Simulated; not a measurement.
**CaMgF4: the cell at several levels of theory**

Cell and atoms of CaMgF4 in the fluorite host structure are relaxed in turn with PBE, r2SCAN and PBEsol. This is a trial cell built on a prototype, not taken from a measured structure, and it needn't be the compound's ground state.

Program: an electronic-structure code. PAW datasets, plane waves, zero pressure. The cell comes from a prototype generator: it can be a known phase or a hypothetical one. Spin polarisation is off.

## Step 1: The system as given

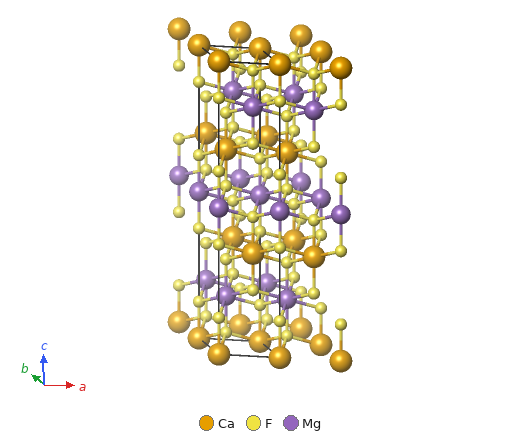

The cell seen slightly off an axis (calcium amber, fluorine yellow, magnesium purple). 2×2×1 conventional cells are drawn.

Coordinates:

```
Ca F Mg
1.0
     1.85714    1.07222    6.06539
    -1.85714    1.07222    6.06539
     0.00000   -2.14444    6.06539
Ca F Mg
1 4 1
Direct
  0.00000 0.00000 0.00000
  0.12500 0.12500 0.12500
  0.37500 0.37500 0.37500
  0.62500 0.62500 0.62500
  0.87500 0.87500 0.87500
  0.50000 0.50000 0.50000
```

## Step 2: Relaxing with PBE

Input file input.yaml:

```yaml
crystal:
  lattice:
    - [1.85714024, 1.07222042, 6.06539462]
    - [-1.85714024, 1.07222042, 6.06539462]
    - [0.0, -2.14444083, 6.06539462]
  atoms:
    - { symbol: Ca, position: [0.0, 0.0, 0.0] }
    - { symbol: F, position: [0.125, 0.125, 0.125] }
    - { symbol: F, position: [0.375, 0.375, 0.375] }
    - { symbol: Mg, position: [0.5, 0.5, 0.5] }
    - { symbol: F, position: [0.625, 0.625, 0.625] }
    - { symbol: F, position: [0.875, 0.875, 0.875] }
kpoints:
  mp_grid: { grid: [8, 8, 8] }
hamiltonian:
  xc: pbe
scf:
  occupations: { method: fermi_dirac, width: 0.02 }
relax:
  f_tol: 0.005
  cell: {}
output:
  write_density: true
  write_potential: true
  elf: true
  volumetric_format: npy
```

The run is started by

```bash
> dft run input.yaml --threads 4 --pin off --max-ram 6451MiB --backend cpu --events-out ev --progress --plain --runs-dir out
```

The program printed:

```text
Warning: RAYON_NUM_THREADS=4 ignored (pool sized by the plan → 4); use --threads N
basis.fft_grid_basis auto: the FFT boxes are laid along the combinations [[1, -1, 0], [0, 1, 0], [0, -1, 1]] of the cell's own vectors, 3.714, 6.433 and 3.714 Å long. The dense box has 25×45×25 points. Along the cell's own vectors, as sized, it would have 45×45×45, 3.24 times as many. Of the 12 symmetry operations that the crystal satisfies within crystal.symmetry.tolerance (time reversal apart; of a slab, those that keep its plane) the dense box along the cell's own vectors carries 12, and the one as laid loses 8 of those. basis.fft_grid_basis: typed keeps the cell's own vectors: state it where this run's energies or levels are differenced outside the engine with another run's, or held beside a run that keeps those vectors. Those combinations have planes normal to reciprocal vector 3, as the cell's own vectors have. Each planar average written beside output.write_density, output.write_potential has a row for each plane of the box: 25. The volumetric files lie along those combinations, not along the cell's own vectors: a cube or XSF file states them, and fields.json those of NumPy files.
Engine: dft, x86_64-unknown-linux-gnu
Pseudopotentials: kind: paw
Pseudopotential: Ca, paw, valence charge 10, recommended cutoff 420 eV (normal), Ca.paw
Pseudopotential: F, paw, valence charge 7, recommended cutoff 420 eV (normal), F.paw
Pseudopotential: Mg, paw, valence charge 10, recommended cutoff 420 eV (normal), Mg.paw
Functional definition: PBE
  parameter kappa = 0.804
  parameter beta = 0.06672455060314922
  exchange = pbe_x(kappa = kappa, mu = beta*pi^2/3)
  correlation = pbe_c(beta = beta)
Crystal: 6 atoms, lattice volume = 72.467 Å³
Basis set: ecut = 420 eV, 1443 PW (Γ), FFT grids on a1−a2, a2, −a2+a3, exchange–correlation on 50×90×50 points (8 copies of the dense FFT grid, shifted against one another)
Bands: 30, of which v1, the nominal top of the filled ones, is band 24 counted from 1 (23 counted from 0)
Symmetry: 12 space group operations
Space group: R-3m (ITA 166), of the structure as read, at distance tolerance 4.2e-5 Å
k-points: 65 of 512
Non-local potential: Ca, projectors of the file, l = 0: 3, l = 1: 2, l = 2: 2
Non-local potential: F, projectors of the file, l = 0: 2, l = 1: 2, l = 2: 1
Non-local potential: Mg, projectors of the file, l = 0: 3, l = 1: 2, l = 2: 1
PAW form: soft (Blöchl's): semilocal exchange-correlation on the pseudo side does not see the compensation charge
PAW one-centre angular grid: Ca, 110 points (default); XC on 64 Gauss nodes
PAW one-centre angular grid: F, 110 points (default); XC on 64 Gauss nodes
PAW one-centre angular grid: Mg, 110 points (default); XC on 64 Gauss nodes
Initial density: superposition of atomic densities (neutral atoms: chi_scale 0, normalization atom), corrected by the library's trained network
Initial wavefunctions: pseudopotential atomic-orbital guess
Functional: x = pbe(κ = 0.804, μ = 0.2195149727645171), c = pbe(β = 0.06672455060314922)
SCF iter   1: F=—  HF=-6984.448137 eV  |F-HF|=—  |Δ(HF+E_count)|=         —  Δρ=1.13e-3  dr2=5.52e-4  ethr=1.77e-3  ⟨swp⟩=8.4  Hψ=10628  notcnv=0
preconditioner: auto → Resta (q_TF=auto, 2.547 Å⁻¹)  ε∞=3.3  [insulator: Δε(μ)=6.241 eV  Ē_g=17.894 eV  σ=0.020 eV  W_gap=1.00  n_scr=22 (ndim 8)  ℏωp=26.9 eV  f_vac=0.103  D(μ)=0.00/eV (n_scr^D=0)  ε∞_Penn≈3.3]
SCF iter   2: F=—  HF=-6984.448972 eV  |F-HF|=—  |Δ(HF+E_count)|=   8.35e-4  Δρ=6.31e-4  dr2=1.46e-4  ethr=1.15e-6  ⟨swp⟩=2.1  Hψ=4279  notcnv=0  defer=96
SCF iter   3: F=—  HF=-6984.449193 eV  |F-HF|=—  |Δ(HF+E_count)|=   2.21e-4  Δρ=2.90e-4  dr2=4.10e-5  ethr=3.05e-7  ⟨swp⟩=2.0  Hψ=2865  notcnv=0  defer=96
SCF iter   4: F=—  HF=-6984.449959 eV  |F-HF|=—  |Δ(HF+E_count)|=   7.66e-4  Δρ=1.54e-4  dr2=1.31e-5  ethr=8.53e-8  ⟨swp⟩=2.0  Hψ=3217  notcnv=0  defer=96
SCF iter   5: F=—  HF=-6984.449998 eV  |F-HF|=—  |Δ(HF+E_count)|=   3.83e-5  Δρ=6.20e-5  dr2=2.70e-6  ethr=2.74e-8  ⟨swp⟩=2.1  Hψ=2820  notcnv=0  defer=96
SCF iter   6: F=—  HF=-6984.450001 eV  |F-HF|=—  |Δ(HF+E_count)|=   2.97e-6  Δρ=2.23e-5  dr2=4.16e-7  ethr=5.63e-9  ⟨swp⟩=2.0  Hψ=2623  notcnv=0  defer=96
SCF iter   7: F=-6984.450001 eV  HF=-6984.450001 eV  |F-HF|=1.04e-8  |Δ(HF+E_count)|=   2.24e-7  Δρ=4.02e-6  dr2=1.48e-8  ethr=2.08e-10  ⟨swp⟩=8.0  Hψ=12218  notcnv=0
SCF 1 converged in 7 iterations: F = -6984.450001 eV  dr2 = 1.48e-8
relax step   1: F+E_penalty+E_count = -6984.45000078 eV  Δ(F+E_penalty+E_count) = +0.000e0 eV  max|allowed force component| = 9.548e-1 eV/Å  Δτ_max = 0.0000 Å  P = +2.125 GPa  Ω = 72.467 Å³  (7 SCF iters, dr2 threshold 1.00e-7 eV, accepted)
Crystal: 6 atoms, lattice volume = 73.500 Å³
Initial density: handed on by an earlier stage of this run
Initial wavefunctions: those handed on with the density
iter 1 solved again at ethr=6.54e-5 eV; its pass at ethr=3.10e-3 eV (dr2=3.14e-2 eV) is discarded
SCF iter   1: F=—  HF=-6984.660337 eV  |F-HF|=—  |Δ(HF+E_count)|=         —  Δρ=9.45e-3  dr2=3.02e-2  ethr=6.54e-5  ⟨swp⟩=1.5  Hψ=9203  notcnv=0
preconditioner: auto → Resta (q_TF=auto, 2.541 Å⁻¹)  ε∞=3.3  [insulator: Δε(μ)=6.371 eV  Ē_g=17.685 eV  σ=0.020 eV  W_gap=1.00  n_scr=22 (ndim 8)  ℏωp=26.7 eV  f_vac=0.108  D(μ)=0.00/eV (n_scr^D=0)  ε∞_Penn≈3.3]
SCF iter   2: F=—  HF=-6984.654716 eV  |F-HF|=—  |Δ(HF+E_count)|=   5.62e-3  Δρ=4.73e-3  dr2=8.57e-3  ethr=6.29e-5  ⟨swp⟩=3.0  Hψ=3257  notcnv=0
SCF iter   3: F=—  HF=-6984.652938 eV  |F-HF|=—  |Δ(HF+E_count)|=   1.78e-3  Δρ=1.55e-3  dr2=1.63e-3  ethr=1.78e-5  ⟨swp⟩=2.3  Hψ=3255  notcnv=0
SCF iter   4: F=—  HF=-6984.652472 eV  |F-HF|=—  |Δ(HF+E_count)|=   4.65e-4  Δρ=4.73e-4  dr2=1.71e-4  ethr=3.41e-6  ⟨swp⟩=2.0  Hψ=3068  notcnv=0
SCF iter   5: F=—  HF=-6984.652729 eV  |F-HF|=—  |Δ(HF+E_count)|=   2.56e-4  Δρ=1.12e-4  dr2=6.86e-6  ethr=3.56e-7  ⟨swp⟩=2.1  Hψ=2825  notcnv=0
SCF iter   6: F=—  HF=-6984.652733 eV  |F-HF|=—  |Δ(HF+E_count)|=   4.61e-6  Δρ=7.66e-5  dr2=2.26e-6  ethr=1.43e-8  ⟨swp⟩=2.0  Hψ=3173  notcnv=0
SCF iter   7: F=-6984.652733 eV  HF=-6984.652733 eV  |F-HF|=8.65e-8  |Δ(HF+E_count)|=   2.86e-7  Δρ=1.28e-5  dr2=6.62e-8  ethr=1.25e-9  ⟨swp⟩=6.2  Hψ=12942  notcnv=0
SCF 2 converged in 7 iterations: F = -6984.652733 eV  dr2 = 6.62e-8
relax step   2: F+E_penalty+E_count = -6984.65273310 eV  Δ(F+E_penalty+E_count) = -2.027e-1 eV  max|allowed force component| = 3.524e-1 eV/Å  Δτ_max = 0.0847 Å  P = -0.557 GPa  Ω = 73.500 Å³  energy of the carried Pulay correction = -4.230e-3 eV  (7 SCF iters, dr2 threshold 6.00e-7 eV, accepted)
Crystal: 6 atoms, lattice volume = 72.755 Å³
iter 1 solved again at ethr=9.32e-6 eV; its pass at ethr=3.10e-3 eV (dr2=4.47e-3 eV) is discarded
SCF iter   1: F=—  HF=-6984.680222 eV  |F-HF|=—  |Δ(HF+E_count)|=         —  Δρ=4.40e-3  dr2=4.49e-3  ethr=9.32e-6  ⟨swp⟩=2.1  Hψ=9776  notcnv=0
preconditioner: auto → Resta (q_TF=auto, 2.546 Å⁻¹)  ε∞=3.3  [insulator: Δε(μ)=6.351 eV  Ē_g=17.526 eV  σ=0.020 eV  W_gap=1.00  n_scr=22 (ndim 8)  ℏωp=26.8 eV  f_vac=0.100  D(μ)=0.00/eV (n_scr^D=0)  ε∞_Penn≈3.3]
SCF iter   2: F=—  HF=-6984.679630 eV  |F-HF|=—  |Δ(HF+E_count)|=   5.92e-4  Δρ=2.24e-3  dr2=1.21e-3  ethr=9.32e-6  ⟨swp⟩=2.8  Hψ=3258  notcnv=0
SCF iter   3: F=—  HF=-6984.679565 eV  |F-HF|=—  |Δ(HF+E_count)|=   6.48e-5  Δρ=6.52e-4  dr2=2.30e-4  ethr=2.51e-6  ⟨swp⟩=2.0  Hψ=3114  notcnv=0
SCF iter   4: F=—  HF=-6984.679482 eV  |F-HF|=—  |Δ(HF+E_count)|=   8.28e-5  Δρ=1.71e-4  dr2=2.51e-5  ethr=4.79e-7  ⟨swp⟩=2.0  Hψ=2751  notcnv=0
SCF iter   5: F=—  HF=-6984.679479 eV  |F-HF|=—  |Δ(HF+E_count)|=   3.49e-6  Δρ=3.40e-5  dr2=9.80e-7  ethr=5.24e-8  ⟨swp⟩=2.2  Hψ=3065  notcnv=0
SCF iter   6: F=-6984.679480 eV  HF=-6984.679479 eV  |F-HF|=5.76e-8  |Δ(HF+E_count)|=   6.84e-7  Δρ=8.59e-6  dr2=4.29e-8  ethr=1.25e-9  ⟨swp⟩=8.2  Hψ=12821  notcnv=0
SCF 3 converged in 6 iterations: F = -6984.679480 eV  dr2 = 4.29e-8
relax step   3: F+E_penalty+E_count = -6984.67947954 eV  Δ(F+E_penalty+E_count) = -2.675e-2 eV  max|allowed force component| = 2.300e-2 eV/Å  Δτ_max = 0.0488 Å  P = +0.179 GPa  Ω = 72.755 Å³  energy of the carried Pulay correction = -1.188e-3 eV  (6 SCF iters, dr2 threshold 6.00e-7 eV, accepted)
[... 9 lines left out ...]
relax step   4: F+E_penalty+E_count = -6984.68274243 eV  Δ(F+E_penalty+E_count) = -3.263e-3 eV  max|allowed force component| = 4.554e-2 eV/Å  Δτ_max = 0.0063 Å  P = +0.042 GPa  Ω = 72.857 Å³  energy of the carried Pulay correction = -1.606e-3 eV  (5 SCF iters, dr2 threshold 6.00e-7 eV, accepted)
[... 10 lines left out ...]
relax step   5: F+E_penalty+E_count = -6984.68518445 eV  Δ(F+E_penalty+E_count) = -2.442e-3 eV  max|allowed force component| = 1.024e-2 eV/Å  Δτ_max = 0.0022 Å  P = +0.013 GPa  Ω = 72.910 Å³  energy of the carried Pulay correction = -1.821e-3 eV  (5 SCF iters, dr2 threshold 6.00e-7 eV, accepted)
[... 9 lines left out ...]
relax step   6: F+E_penalty+E_count = -6984.68510912 eV  Δ(F+E_penalty+E_count) = +7.532e-5 eV  max|allowed force component| = 6.432e-4 eV/Å  Δτ_max = 0.0016 Å  P = -0.014 GPa  Ω = 72.933 Å³  energy of the carried Pulay correction = -1.916e-3 eV  (5 SCF iters, dr2 threshold 6.55e-9 eV, accepted)
[... 12 lines left out ...]
relax step   7: F+E_penalty+E_count = -6984.68895573 eV  Δ(F+E_penalty+E_count) = -3.847e-3 eV  max|allowed force component| = 7.820e-4 eV/Å  Δτ_max = 0.0000 Å  P = +0.078 GPa  Ω = 72.933 Å³  stress off target by 1.89e-1 GPa  SCF on the basis re-selected at this cell (its energy is not comparable with the rows above)  (7 SCF iters)
[... 11 lines left out ...]
relax step   8: F+E_penalty+E_count = -6984.68893830 eV  Δ(F+E_penalty+E_count) = +1.744e-5 eV  max|allowed force component| = 4.132e-4 eV/Å  Δτ_max = 0.0021 Å  P = +0.014 GPa  Ω = 73.003 Å³  energy of the carried Pulay correction = -3.135e-4 eV  (5 SCF iters, dr2 threshold 8.94e-8 eV, accepted)
iter 1 solved again at ethr=1.92e-7 eV; its pass at ethr=3.10e-3 eV (dr2=9.24e-5 eV) is discarded
SCF iter   1: F=—  HF=-6984.689533 eV  |F-HF|=—  |Δ(HF+E_count)|=         —  Δρ=4.93e-5  dr2=2.75e-7  ethr=1.92e-7  ⟨swp⟩=3.0  Hψ=15659  notcnv=0
preconditioner: auto → Resta (q_TF=auto, 2.544 Å⁻¹)  ε∞=3.3  [insulator: Δε(μ)=6.318 eV  Ē_g=17.496 eV  σ=0.020 eV  W_gap=1.00  n_scr=22 (ndim 8)  ℏωp=26.8 eV  f_vac=0.105  D(μ)=0.00/eV (n_scr^D=0)  ε∞_Penn≈3.3]
SCF iter   2: F=—  HF=-6984.689493 eV  |F-HF|=—  |Δ(HF+E_count)|=   4.00e-5  Δρ=2.71e-5  dr2=9.07e-8  ethr=5.72e-10  ⟨swp⟩=3.0  Hψ=3883  notcnv=0
SCF iter   3: F=—  HF=-6984.689496 eV  |F-HF|=—  |Δ(HF+E_count)|=   2.96e-6  Δρ=1.19e-5  dr2=1.65e-8  ethr=1.89e-10  ⟨swp⟩=2.0  Hψ=3152  notcnv=0
SCF iter   4: F=—  HF=-6984.689497 eV  |F-HF|=—  |Δ(HF+E_count)|=   7.60e-7  Δρ=2.08e-6  dr2=1.12e-9  ethr=3.45e-11  ⟨swp⟩=2.0  Hψ=3437  notcnv=0
SCF iter   5: F=—  HF=-6984.689497 eV  |F-HF|=—  |Δ(HF+E_count)|=   1.35e-8  Δρ=5.21e-7  dr2=2.19e-10  ethr=2.34e-12  ⟨swp⟩=2.0  Hψ=3464  notcnv=0
SCF iter   6: F=-6984.689497 eV  HF=-6984.689497 eV  |F-HF|=7.09e-11  |Δ(HF+E_count)|=  3.47e-10  Δρ=1.95e-7  dr2=3.14e-11  ethr=1.00e-12  ⟨swp⟩=6.0  Hψ=9102  notcnv=0
SCF 9 converged in 6 iterations: F = -6984.689497 eV  dr2 = 3.14e-11
relax step   9: F+E_penalty+E_count = -6984.68949716 eV  Δ(F+E_penalty+E_count) = -5.589e-4 eV  max|allowed force component| = 4.519e-4 eV/Å  Δτ_max = 0.0000 Å  P = +0.018 GPa  Ω = 73.003 Å³  stress off target by 4.34e-2 GPa  SCF on the basis re-selected at this cell (its energy is not comparable with the rows above)  (6 SCF iters)
basis re-selected at this cell: Δ(F+E_penalty+E_count) = -5.589e-4 eV, ΔP = +0.004 GPa vs the last step (what re-selecting the basis moved, of the pressure what is left beyond the Pulay correction that the steps carried, after the strain that the cell walked since its last selection, with what the two solves' SCF thresholds leave and, on support functions, any second-order correction that the steps lacked; it is no measure of the basis error at this ecutwfc). This SCF's stress stands 4.34e-2 GPa from its target on what of the cell is left free (relax.cell.stress_tol is 5.00e-2 GPa) and its largest allowed force component is 4.52e-4 eV/Å (relax.f_tol is 5.00e-3 eV/Å): within both
SCF converged after 6 iterations
Free energy (F): -6984.689497 eV
Harris-Foulkes:  -6984.689497 eV  (|F-HF|=7.09e-11)
Internal energy: -6984.689497 eV  (E = F + TS)
E sigma→0 (E₀):  -6984.689497 eV
Fermi energy:    6.787906 eV
--- Per-component energies (eV) ---
  E_band       = -584.620606
  E_kinetic    = 1186.391349
  E_local      = -4368.409813  (includes V_loc(G=0)·N_el)
  E_nonlocal   = 451.808922
  E_hartree    = 1563.529266
  E_xc         = -489.071979
  E_vxc        = -622.434593  (∫ρ·V_xc dr)
  E_paw        = -1954.145007  (= ΣΔE_a)
  E_vpaw       = -359.043379  (= ΣTr[D̂ρ^β])
  E_aug_tail   = 0.008317  (compensation charges beyond the density's cutoff)
  E_ewald      = -3374.800551
  E_smearing   = -0.000000  (= −TS)
  E_closure    = -0.000000  (closes the sum)
  Σ components = -6984.689497   (vs F -6984.689497, Δ=0.00e0)
--- Forces (eV/Å), atoms counted from 1 ---
  atom   1  Ca     0.00000000    -0.00000000     0.00000000
  atom   2  F      0.00000000    -0.00000000    -0.00045188
  atom   3  F      0.00000000     0.00000000     0.00044967
  atom   4  Mg     0.00000000     0.00000000     0.00000000
  atom   5  F     -0.00000000    -0.00000000    -0.00044967
  atom   6  F     -0.00000000     0.00000000     0.00045188
  max |Σ_I F_I| component: 1.16e-18 eV/Å
--- Stress (GPa, compression-positive) ---
        0.043361       0.000000      -0.000000
        0.000000       0.043361      -0.000000
       -0.000000      -0.000000      -0.032657
  P = ⅓ Tr σ = 0.0180 GPa (0.180 kbar)
--- Band table (eV; the first three rows and the last of 65) ---
  k-point 0: bands = ["-68.4957", "-35.2564", "-35.2462", "-35.2462", "-32.9184", "-17.1977", "-17.0442", "-16.3814", "-15.6814", "-13.9100", "-13.9100", "-13.4801", "0.7075", "0.8914", "0.8914", "1.3492", "1.9172", "1.9172", "1.9510", "1.9510", "1.9681", "3.0370", "3.1342", "3.1342", "9.9263", "12.3656", "12.3656", "13.4475", "14.1272", "14.1272"]
  k-point 1: bands = ["-68.4957", "-35.2563", "-35.2470", "-35.2463", "-32.9141", "-17.2251", "-17.0254", "-16.3748", "-15.7248", "-13.9194", "-13.8464", "-13.5048", "0.6469", "0.8998", "0.9214", "1.2452", "1.5998", "1.6669", "2.0664", "2.1580", "2.2922", "3.0214", "3.0811", "3.1597", "10.3413", "12.1974", "12.4465", "13.4277", "13.7997", "14.1158"]
  k-point 2: bands = ["-68.4957", "-35.2561", "-35.2489", "-35.2467", "-32.9037", "-17.2981", "-16.9745", "-16.3370", "-15.8408", "-13.9420", "-13.7187", "-13.5465", "0.3831", "0.8401", "0.9678", "1.3614", "1.4597", "1.6018", "1.8811", "2.1959", "2.2788", "3.0994", "3.2281", "3.2991", "11.3542", "11.9356", "12.6494", "13.2526", "13.6955", "14.0933"]
  k-point 64: bands = ["-68.4957", "-35.2565", "-35.2462", "-35.2462", "-32.9183", "-17.2329", "-17.0989", "-16.2933", "-15.6166", "-13.9101", "-13.9101", "-13.5530", "0.6974", "0.9145", "0.9145", "1.4472", "1.6372", "1.6372", "2.2942", "2.3381", "2.3381", "2.5271", "2.9979", "2.9979", "11.2955", "11.6521", "12.3483", "12.3483", "14.1041", "14.1041"]
--- Relaxed structure (7 steps of the walk, 7 accepted, 2 SCFs on fresh bases) ---
  F+E_penalty+E_count = -6984.68949716 eV   max|allowed force component| = 4.519e-4 eV/Å   (the final SCF, on the basis selected at the relaxed cell)
  cell:  # Å, volume = 73.0026 Å³
    - [1.8837818376555207, 1.0876019526967782, 5.938634363869708]
    - [-1.8837818376555207, 1.0876019526967782, 5.938634363869708]
    - [-6.668318831453853e-35, -2.1752039004980506, 5.938634364766271]
  atoms:
    - { symbol: Ca, position: [-7.150084961067464e-20, -7.150084961067347e-20, -7.150084982839636e-20] }
    - { symbol: F, position: [0.13149035711338194, 0.13149035711338194, 0.13149035711338194] }
    - { symbol: F, position: [0.38218263250649387, 0.38218263250649387, 0.38218263250649387] }
    - { symbol: Mg, position: [0.5, 0.5, 0.5] }
    - { symbol: F, position: [0.6178173674935062, 0.6178173674935062, 0.6178173674935064] }
    - { symbol: F, position: [0.8685096428866181, 0.8685096428866181, 0.8685096428866182] }
```

It took 23 s on 4 threads of AMD EPYC 7R43 (Zen 3), shared host; peak memory 0.5 GiB.

Step by step:

| step | energy change (meV/atom) | largest force (eV/Å) | pressure (GPa) | volume (Å³/atom) |
| --- | --- | --- | --- | --- |
| 1 | 0.0 | 0.9548 | 2.12 | 12.078 |
| 2 | -33.8 | 0.3524 | -0.56 | 12.250 |
| 3 | -38.2 | 0.0230 | 0.18 | 12.126 |
| 4 | -38.8 | 0.0455 | 0.04 | 12.143 |
| 5 | -39.2 | 0.0102 | 0.01 | 12.152 |
| 6 | -39.2 | 0.0006 | -0.01 | 12.155 |
| 7 | -39.8 | 0.0008 | 0.08 | 12.155 |
| 8 | -39.8 | 0.0004 | 0.01 | 12.167 |
| 9 | -39.9 | 0.0005 | 0.02 | 12.167 |

Steps 7, 9 solve the same cell on a plane-wave basis chosen anew, so the energy can jump there without a move.

The table lists every geometry solved, with passes on a fresh basis, whose energies don't compare exactly with the rows above.

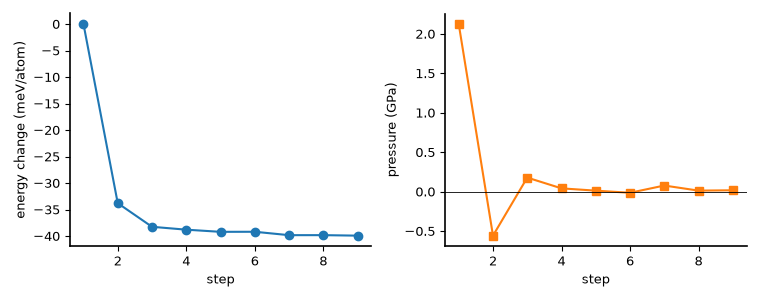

Energy and pressure along the relaxation.

|  | before | after | change |
| --- | --- | --- | --- |
| a (Å) | 3.714 | 3.768 | +1.43 % |
| c (Å) | 18.196 | 17.816 | -2.09 % |
| volume (Å³/atom) | 12.078 | 12.167 | +0.74 % |
| shortest distance (Å) | 2.275 | 2.099 | -7.72 % |
| space group | R-3m | R-3m | same |

The maps below are laid out on this run's own conventional cell (a, b, c = 3.768, 3.768, 17.816 Å).

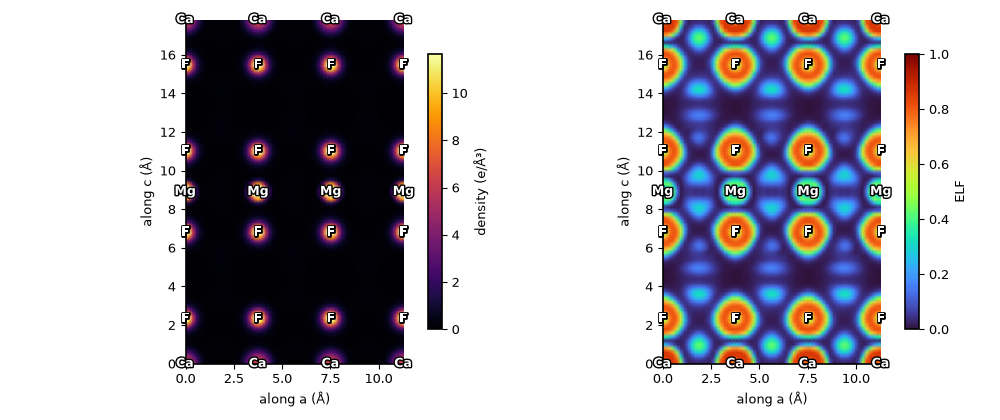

Density (left) and ELF (right) in a lattice plane of the grid's cell (edges 3.77 and 17.82 Å, at 0.000 of the third edge), which holds Ca and F and Mg. Only atoms in the plane are labelled; the density scale stops at 11.65 e/Å³. Both are smooth fields of the valence electrons: close to the nuclei they are not physical.

The highest ELF values outside the cores: 0.83 in the shell around F, 0.6 Å from F.

(Part 1 of 3 ends here.)
